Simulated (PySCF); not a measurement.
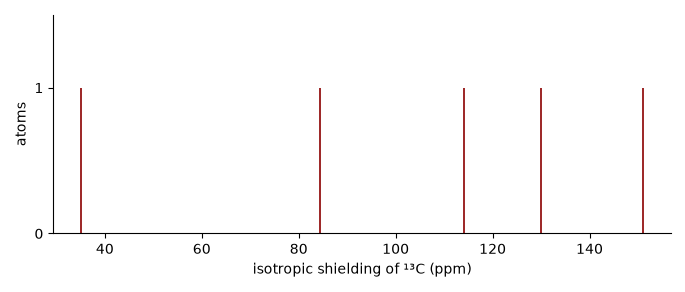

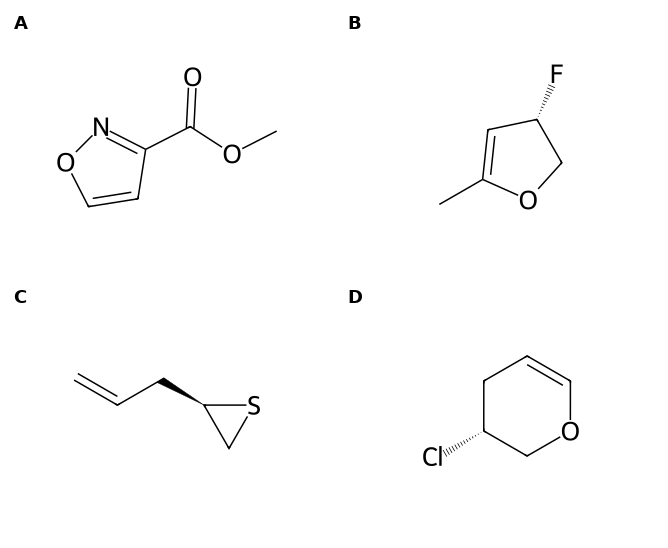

The sticks are computed shieldings of one of the molecules, for one fixed geometry (GFN2-xTB) with near-equal lines merged to their mean. Low shielding means a high chemical shift. Method: GIAO PBE0/pcSseg-1 NMR shielding, non-relativistic, gas phase (PySCF 2.14.0).

Question: Which molecule gives this pattern?

Answer: D, `Cl[C@@H]1CC=COC1`. Its 5 C atoms give lines at 35.1, 84.4, 114.0, 129.9, 151.0 ppm.

Run times: 4 timed runs behind this (PBE0/pcSseg-1 NMR shielding; inputs of 14 atoms) took 13 to 34 s of wall time each, on one thread (processor not recorded).
